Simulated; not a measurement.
# Quasi-harmonic thermodynamics of ZnAu (Pm-3m)

Aim: the lattice, expansion, heat capacity and bulk modulus of ZnAu as it warms.

Method: DFT PBE, scalar-relativistic, plane waves, PAW.

## Step 1: Starting point

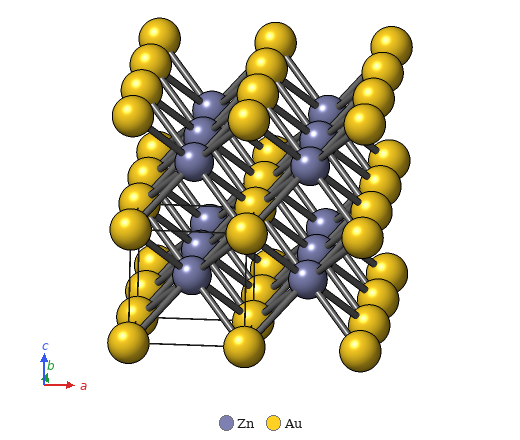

Start, viewed slightly off an axis; zinc blue, gold yellow. 2×3×2 cells are drawn. Some periodic images of atoms are drawn too.

## Step 2: A first coarse run

A cheap single point shows whether the cell is a metal or an insulator and how far it is from rest; that sets the k-mesh and the occupations of what follows.

input.yaml reads:

```yaml
crystal:
  lattice:
    - [3.147, 0.0, 0.0]
    - [0.0, 3.147, 0.0]
    - [0.0, 0.0, 3.147]
  atoms:
    - { symbol: Zn, position: [0.5, 0.5, 0.5] }
    - { symbol: Au, position: [0.0, 0.0, 0.0] }
kpoints:
  mp_grid: { grid: [6, 6, 6] }
hamiltonian:
  xc: pbe
scf:
  occupations: { method: gaussian, width: 0.1 }
output:
  forces: true
  stress: true
  eigenvalues: true
```

On the command line:

```bash
dft run input.yaml --threads 4 --pin off --max-ram 8192MiB --backend cpu --events-out ev --progress --plain --runs-dir out
```

Numbers of over 12 decimals in the logs are rounded to 6 here.

Log:

```text
Engine: dft, aarch64-unknown-linux-gnu
Pseudopotentials: kind: paw
Pseudopotential: Zn, paw, valence charge 12, recommended cutoff 420 eV (normal), Zn.paw
Pseudopotential: Au, paw, valence charge 19, recommended cutoff 420 eV (normal), Au.paw
Functional definition: PBE
  parameter kappa = 0.804
  parameter beta = 0.066725
  exchange = pbe_x(kappa = kappa, mu = beta*pi^2/3)
  correlation = pbe_c(beta = beta)
Crystal: 2 atoms, lattice volume = 31.167 Å³
Basis set: ecut = 420 eV, 619 PW (Γ), exchange–correlation on 48×48×48 points (8 copies of the dense FFT grid, shifted against one another)
Bands: 20, of which v1, the nominal top of the filled ones, is band 16 counted from 1 (15 counted from 0)
Symmetry: 48 space group operations
Space group: Pm-3m (ITA 221), of the structure as read, at distance tolerance 3.1e-5 Å
k-points: 20 of 216
Non-local potential: Zn, projectors of the file, l = 0: 2, l = 1: 2, l = 2: 3, l = 3: 1
Non-local potential: Au, projectors of the file, l = 0: 3, l = 1: 2, l = 2: 2, l = 3: 1
PAW form: soft (Blöchl's): semilocal exchange-correlation on the pseudo side does not see the compensation charge
PAW one-centre angular grid: Zn, 590 points (default); XC on 64 Gauss nodes
PAW one-centre angular grid: Au, 590 points (default); XC on 64 Gauss nodes
Initial density: superposition of atomic densities (neutral atoms: chi_scale 0, normalization atom), corrected by the library's trained network
Initial wavefunctions: pseudopotential atomic-orbital guess
Functional: x = pbe(κ = 0.804, μ = 0.219515), c = pbe(β = 0.066725)
SCF iter   1: F=—  HF=-16468.721819 eV  |F-HF|=—  |Δ(HF+E_count)|=         —  Δρ=1.48e-3  dr2=3.59e-4  ethr=1.77e-3  ⟨swp⟩=5.1  Hψ=1670  notcnv=0
preconditioner: auto → none  [insulator: Δε(μ)=0.607 eV  Ē_g=12.692 eV  σ=0.100 eV  W_gap=0.69  n_scr=6 (ndim 8)  ℏωp=31.9 eV  f_vac=0.000  D(μ)=2.06/eV (n_scr^D=26)  ε∞_Penn≈7.3]
SCF iter   2: F=—  HF=-16468.722871 eV  |F-HF|=—  |Δ(HF+E_count)|=   1.05e-3  Δρ=8.29e-4  dr2=9.80e-5  ethr=1.16e-6  ⟨swp⟩=2.1  Hψ=878  notcnv=0
SCF iter   3: F=—  HF=-16468.722888 eV  |F-HF|=—  |Δ(HF+E_count)|=   1.67e-5  Δρ=4.75e-4  dr2=2.53e-5  ethr=3.16e-7  ⟨swp⟩=2.1  Hψ=539  notcnv=0
SCF iter   4: F=—  HF=-16468.722910 eV  |F-HF|=—  |Δ(HF+E_count)|=   2.21e-5  Δρ=2.49e-4  dr2=9.42e-6  ethr=8.16e-8  ⟨swp⟩=2.0  Hψ=601  notcnv=0
SCF iter   5: F=—  HF=-16468.722910 eV  |F-HF|=—  |Δ(HF+E_count)|=   2.69e-7  Δρ=4.33e-5  dr2=2.47e-7  ethr=3.04e-8  ⟨swp⟩=2.0  Hψ=559  notcnv=0
SCF iter   6: F=-16468.722910 eV  HF=-16468.722910 eV  |F-HF|=2.53e-8  |Δ(HF+E_count)|=  2.91e-11  Δρ=1.25e-5  dr2=4.43e-8  ethr=3.23e-10  ⟨swp⟩=5.7  Hψ=1717  notcnv=0
SCF 1 converged in 6 iterations: F = -16468.722910 eV  dr2 = 4.43e-8
  greatest PAW one-centre occupation: 1.000 electrons in one spin orbital (limit 2), on the Au atom at site 1 (counted from 0), in its partial waves of l = 0
SCF converged after 6 iterations
Free energy (F): -16468.722910 eV
Harris-Foulkes:  -16468.722910 eV  (|F-HF|=2.53e-8)
Internal energy: -16468.712604 eV  (E = F + TS)
E sigma→0 (E₀):  -16468.717757 eV
Entropy (-TS):   -0.010306 eV (-5.153 meV/atom)
Fermi energy:    17.185105 eV
--- Per-component energies (eV) ---
  E_band       = -166.519936
  E_kinetic    = 736.501465
  E_local      = -3249.956759  (includes V_loc(G=0)·N_el)
  E_nonlocal   = 685.810636
  E_hartree    = 1373.275046
  E_xc         = -366.280012
  E_vxc        = -328.704710  (∫ρ·V_xc dr)
  E_paw        = -11533.348050  (= ΣΔE_a)
  E_vpaw       = -756.720413  (= ΣTr[D̂ρ^β])
  E_aug_tail   = 0.000992  (compensation charges beyond the density's cutoff)
  E_ewald      = -4114.715922
  E_smearing   = -0.010306  (= −TS)
  E_closure    = -0.000000  (closes the sum)
  Σ components = -16468.722910   (vs F -16468.722910, Δ=0.00e0)
--- Forces (eV/Å), atoms counted from 1 ---
  atom   1  Zn     0.00000000    -0.00000000     0.00000000
  atom   2  Au    -0.00000000     0.00000000     0.00000000
  max |Σ_I F_I| component: 5.13e-30 eV/Å
--- Stress (GPa, compression-positive) ---
        5.007693      -0.000000       0.000000
        0.000000       5.007693      -0.000000
        0.000000       0.000000       5.007693
  P = ⅓ Tr σ = 5.0077 GPa (50.077 kbar)
--- Band table (eV; the first three rows and the last of 20) ---
  k-point 0: bands = [... 12 lower, 13.3171, 13.3171, 13.3171, 22.0496, 22.0496, 22.0496, 25.9296, 29.1440]
  k-point 1: bands = [... 12 lower, 12.9809, 12.9809, 13.2779, 19.3415, 22.9414, 22.9414, 27.1019, 28.6760]
  k-point 2: bands = [... 12 lower, 12.3952, 12.3952, 13.1964, 16.0574, 25.1938, 25.1938, 27.6955, 27.8320]
  k-point 19: bands = [... 12 lower, 13.9461, 13.9461, 18.4693, 20.6455, 20.8178, 20.8178, 20.8178, 22.9587]
```

It took 0.41 s on 4 threads of Arm Neoverse V1, shared host; peak memory 0.32 GiB.

The column dr2 measures how far the density is from self-consistency, as an energy; F and HF (Harris–Foulkes) agree once it is small.

Numbers from this step:

* pressure: 5.008 GPa
* volume per atom: 15.58 Å³
* gap on the k-mesh: 0 eV

The start is under 5.0 GPa at this level and looks like a metal on this mesh.

## Step 3: Finding the static equilibrium

Phonons are second derivatives about a minimum, so cell and atoms are relaxed first, inside the symmetry of the start.

input.yaml, the sections that differ from step 2:

```yaml
kpoints:
  mp_grid: { grid: [14, 14, 14] }
output:
  forces: true
  stress: true
  eigenvalues: true
  write_density: true
  write_potential: true
  elf: true
  volumetric_format: npy
relax:
  adjacent_minimum: "off"
  f_tol: 0.005
  max_steps: 80
  cell: { stress_tol: 0.05 }
# crystal, hamiltonian, scf: as in step 2
```

Log:

```text
[...]
Crystal: 2 atoms, lattice volume = 31.167 Å³
Basis set: ecut = 420 eV, 619 PW (Γ), exchange–correlation on 48×48×48 points (8 copies of the dense FFT grid, shifted against one another)
Bands: 20, of which v1, the nominal top of the filled ones, is band 16 counted from 1 (15 counted from 0)
Symmetry: 48 space group operations
[...]
k-points: 120 of 2744
[...]
SCF iter   1: F=—  HF=-16468.762378 eV  |F-HF|=—  |Δ(HF+E_count)|=         —  Δρ=1.83e-3  dr2=9.23e-4  ethr=1.77e-3  ⟨swp⟩=5.1  Hψ=10062  notcnv=0
[...]
SCF iter   6: F=-16468.763337 eV  HF=-16468.763337 eV  |F-HF|=8.03e-9  |Δ(HF+E_count)|=   8.69e-8  Δρ=5.63e-6  dr2=1.32e-8  ethr=3.23e-10  ⟨swp⟩=9.1  Hψ=15307  notcnv=0
SCF 1 converged in 6 iterations: F = -16468.763337 eV  dr2 = 1.32e-8
[...]
relax step   1: F+E_penalty+E_count = -16468.76333719 eV  Δ(F+E_penalty+E_count) = +0.000e0 eV  max|allowed force component| = 1.091e-29 eV/Å  Δτ_max = 0.0000 Å  P = +4.830 GPa  Ω = 31.167 Å³  (6 SCF iters, dr2 threshold 1.00e-7 eV, accepted)
Crystal: 2 atoms, lattice volume = 32.937 Å³
[...]
iter 1 solved again at ethr=8.06e-5 eV; its pass at ethr=3.10e-3 eV (dr2=2.50e-2 eV) is discarded
[...]
SCF iter   6: F=-16468.775949 eV  HF=-16468.775949 eV  |F-HF|=1.83e-8  |Δ(HF+E_count)|=   1.56e-7  Δρ=1.85e-5  dr2=3.14e-8  ethr=6.45e-10  ⟨swp⟩=8.6  Hψ=18113  notcnv=0
SCF 2 converged in 6 iterations: F = -16468.775949 eV  dr2 = 3.14e-8
relax step   2: F+E_penalty+E_count = -16468.77594914 eV  Δ(F+E_penalty+E_count) = -1.261e-2 eV  max|allowed force component| = 6.344e-30 eV/Å  Δτ_max = 0.0000 Å  P = -1.948 GPa  Ω = 32.937 Å³  energy of the carried Pulay correction = -1.082e-3 eV  (6 SCF iters, dr2 threshold 2.00e-7 eV, accepted)
Crystal: 2 atoms, lattice volume = 32.408 Å³
[...]
SCF iter   5: F=-16468.779815 eV  HF=-16468.779815 eV  |F-HF|=1.18e-8  |Δ(HF+E_count)|=   1.69e-6  Δρ=3.33e-5  dr2=1.67e-7  ethr=6.45e-10  ⟨swp⟩=7.6  Hψ=17790  notcnv=0
SCF 3 converged in 5 iterations: F = -16468.779815 eV  dr2 = 1.67e-7
relax step   3: F+E_penalty+E_count = -16468.77981514 eV  Δ(F+E_penalty+E_count) = -3.866e-3 eV  max|allowed force component| = 1.841e-30 eV/Å  Δτ_max = 0.0000 Å  P = -0.169 GPa  Ω = 32.408 Å³  energy of the carried Pulay correction = -7.647e-4 eV  (5 SCF iters, dr2 threshold 2.00e-7 eV, accepted)
[...]
relax step   4: F+E_penalty+E_count = -16468.77986855 eV  Δ(F+E_penalty+E_count) = -5.341e-5 eV  max|allowed force component| = 1.722e-29 eV/Å  Δτ_max = 0.0000 Å  P = -0.003 GPa  Ω = 32.361 Å³  energy of the carried Pulay correction = -7.365e-4 eV  (5 SCF iters, dr2 threshold 7.15e-8 eV, accepted)
[...]
SCF iter   6: F=-16468.780570 eV  HF=-16468.780570 eV  |F-HF|=4.00e-11  |Δ(HF+E_count)|=   5.40e-8  Δρ=3.27e-7  dr2=1.96e-11  ethr=1.00e-12  ⟨swp⟩=4.1  Hψ=12133  notcnv=0
SCF 5 converged in 6 iterations: F = -16468.780570 eV  dr2 = 1.96e-11
relax step   5: F+E_penalty+E_count = -16468.78056951 eV  Δ(F+E_penalty+E_count) = -7.010e-4 eV  max|allowed force component| = 4.733e-30 eV/Å  Δτ_max = 0.0000 Å  P = -0.011 GPa  Ω = 32.361 Å³  stress off target by 1.12e-2 GPa  SCF on the basis re-selected at this cell (its energy is not comparable with the rows above)  (6 SCF iters)
basis re-selected at this cell: Δ(F+E_penalty+E_count) = -7.010e-4 eV, ΔP = -0.008 GPa vs the last step (what re-selecting the basis moved, of the pressure what is left beyond the Pulay correction that the steps carried, after the strain that the cell walked since its last selection, with what the two solves' SCF thresholds leave and, on support functions, any second-order correction that the steps lacked; it is no m [...]
SCF converged after 6 iterations
Free energy (F): -16468.780570 eV
[...]
Internal energy: -16468.776922 eV  (E = F + TS)
E sigma→0 (E₀):  -16468.778746 eV
Entropy (-TS):   -0.003647 eV (-1.824 meV/atom)
Fermi energy:    16.235624 eV
[...]
--- Stress (GPa, compression-positive) ---
       -0.011218       0.000000      -0.000000
        0.000000      -0.011218      -0.000000
       -0.000000      -0.000000      -0.011218
  P = ⅓ Tr σ = -0.0112 GPa (-0.112 kbar)
--- Band table (eV; the first three rows and the last of 120) ---
  k-point 0: bands = [... 12 lower, 12.5728, 12.5728, 12.5728, 21.1737, 21.1737, 21.1737, 24.6397, 28.0639]
  k-point 1: bands = [... 12 lower, 12.5089, 12.5089, 12.5663, 20.4278, 21.3371, 21.3371, 25.1199, 27.9825]
  k-point 2: bands = [... 12 lower, 12.3370, 12.3370, 12.5477, 18.9813, 21.8073, 21.8073, 25.7250, 27.7577]
  k-point 119: bands = [... 12 lower, 13.1772, 13.1772, 17.5336, 19.5983, 19.9561, 19.9561, 19.9561, 21.9545]
--- Relaxed structure (4 steps of the walk, 4 accepted, 1 SCFs on fresh bases) ---
  F+E_penalty+E_count = -16468.78056951 eV   max|allowed force component| = 4.733e-30 eV/Å   (the final SCF, on the basis selected at the relaxed cell)
  cell:  # Å, volume = 32.3610 Å³
    - [3.186697, 0, 0]
    - [0, 3.186697, 0]
    - [0, 0, 3.186697]
  atoms:
    - { symbol: Zn, position: [0.500000, 0.500000, 0.500000] }
    - { symbol: Au, position: [0, 0, 0] }
```

Wall time 6.8 s (4 threads); peak memory 0.42 GiB.

The steps of the relaxation:

```tsv
step	energy less that of the first step (eV)	largest force component (eV/Å)	pressure (GPa)	volume (Å³)
1	0.0000	0.0000	4.83	31.17
2	-0.0126	0.0000	-1.95	32.94
3	-0.0165	0.0000	-0.17	32.41
4	-0.0165	0.0000	0.00	32.36
5*	-0.0172	0.0000	-0.01	32.36
```

Relaxation steps marked * repeat the geometry before them on a plane-wave basis chosen anew for their cell, so energy and pressure can jump there.

The run keeps the 48 symmetry operations that it works with, so distortions that break them were not tested.

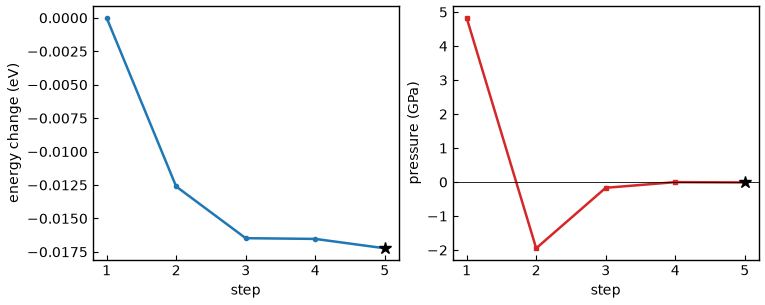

Energy and pressure along the relaxation. Stars mark steps on a basis chosen anew.

```tsv
conventional cell, symmetrised	before	after	change
a (Å)	3.147	3.187	+1.3 %
b (Å)	3.147	3.187	+1.3 %
c (Å)	3.147	3.187	+1.3 %
volume (Å³/atom)	15.58	16.18	+3.8 %
```

Final coordinates:

```cif
data_structure
_symmetry_space_group_name_H-M 'P 1'
_symmetry_Int_Tables_number 1
_cell_length_a 3.1867
_cell_length_b 3.1867
_cell_length_c 3.1867
_cell_angle_alpha 90.000
_cell_angle_beta 90.000
_cell_angle_gamma 90.000
_cell_volume 32.36
loop_
_atom_site_label
_atom_site_type_symbol
_atom_site_fract_x
_atom_site_fract_y
_atom_site_fract_z
_atom_site_occupancy
Zn1 Zn 0.50000 0.50000 0.50000 1
Au2 Au 0.00000 0.00000 0.00000 1
```

This step gave:

```
pressure        : -0.01122 GPa
volume per atom : 16.18 Å³
```

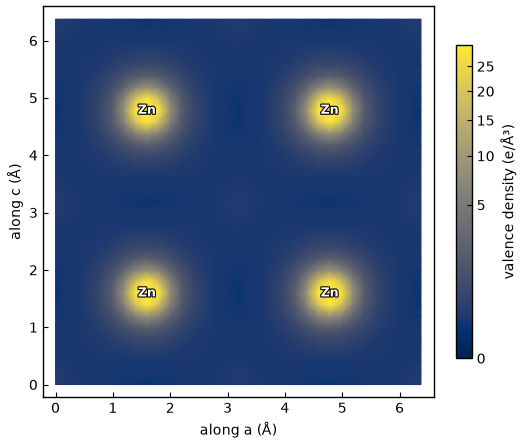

Valence density in the ac plane at fractional y = 0.500, with atoms of Zn within 0.2 Å of it. It is the smooth field of the valence electrons, not physical close to the nuclei. The colour scale is stretched toward low values.

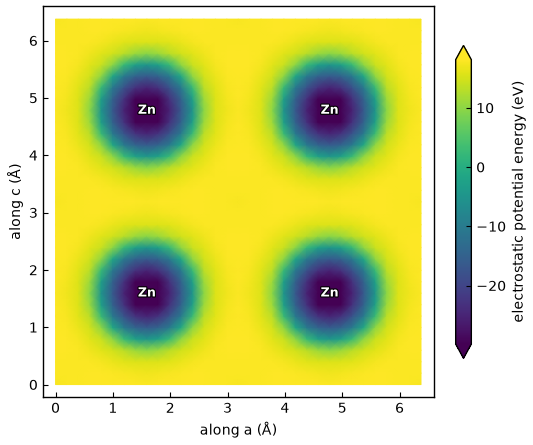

Electrostatic potential energy in the ac plane at fractional y = 0.500, with atoms of Zn within 0.2 Å of it. With pseudopotentials it is smooth inside the atoms' cores, unlike the true potential.

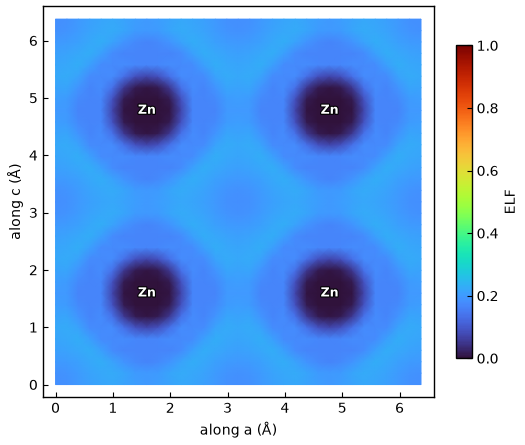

ELF in the ac plane at fractional y = 0.500, with atoms of Zn within 0.2 Å of it. It is the smooth field of the valence electrons, not physical close to the nuclei.

The relaxation ends with a pressure of -0.01 GPa.

## Step 4: Relaxing to small residual forces and stress

The relaxation is repeated with tighter thresholds on force and stress, since phonons are sensitive to what is left; a change of mesh or smearing in the input moves the cell too.

input.yaml reads:

```yaml
crystal:
  lattice:
    - [3.186696917, 0.0, 0.0]
    - [0.0, 3.186696917, 0.0]
    - [0.0, 0.0, 3.186696917]
  atoms:
    - { symbol: Zn, position: [0.5, 0.5, 0.5] }
    - { symbol: Au, position: [0.0, 0.0, 0.0] }
kpoints:
  mp_grid: { grid: [16, 16, 16] }
hamiltonian:
  xc: pbe
scf:
  occupations: { method: methfessel_paxton, width: 0.2 }
output:
  forces: true
  stress: true
  eigenvalues: true
relax:
  adjacent_minimum: "off"
  f_tol: 0.001
  max_steps: 60
  cell: { stress_tol: 0.01 }
```

Log:

```text
[...]
Crystal: 2 atoms, lattice volume = 32.361 Å³
Basis set: ecut = 420 eV, 619 PW (Γ), exchange–correlation on 48×48×48 points (8 copies of the dense FFT grid, shifted against one another)
Bands: 20, of which v1, the nominal top of the filled ones, is band 16 counted from 1 (15 counted from 0)
Symmetry: 48 space group operations
[...]
k-points: 165 of 4096
[...]
k-point 164: bands = [... 12 lower, 13.1875, 13.1875, 17.5450, 19.6121, 19.9673, 19.9673, 19.9673, 21.9670]
--- Relaxed structure (3 steps of the walk, 3 accepted, 1 SCFs on fresh bases) ---
[...]
cell:  # Å, volume = 32.3452 Å³
    - [3.186176, 0, 0]
    - [0, 3.186176, 0.0]
    - [0, 0.0, 3.186176]
  atoms:
    - { symbol: Zn, position: [0.500000, 0.500000, 0.500000] }
    - { symbol: Au, position: [0, 0, 0] }
[key lines of the parts left out:]
SCF converged after 6 iterations
Free energy (F): -16468.784605 eV
Fermi energy:    16.236385 eV
P = ⅓ Tr σ = 0.0003 GPa (0.003 kbar)
```

Wall time 6.3 s (4 threads); peak memory 0.44 GiB.

Little changed from the start: no atom moved by 0.005 Å and no cell edge by 0.1 %.

This step gave:

```
pressure        : 2.95e-4 GPa
volume per atom : 16.17 Å³
```

The residual pressure is 3.0e-4 GPa, small enough for phonons.

(Continued in part 2 of 2.)

[Logs are printed without paths, hosts, clocks, repeated set-up lines and the standing remarks that a program may print on its own settings, such as how far it seeks lower states.]

[Hosts, paths, dates, database ids (printed as entryN), source tags and the programs' standing remarks are cut or masked in the printed files.]

[A step with changed settings may run another functional than the one named; its input shows which.]
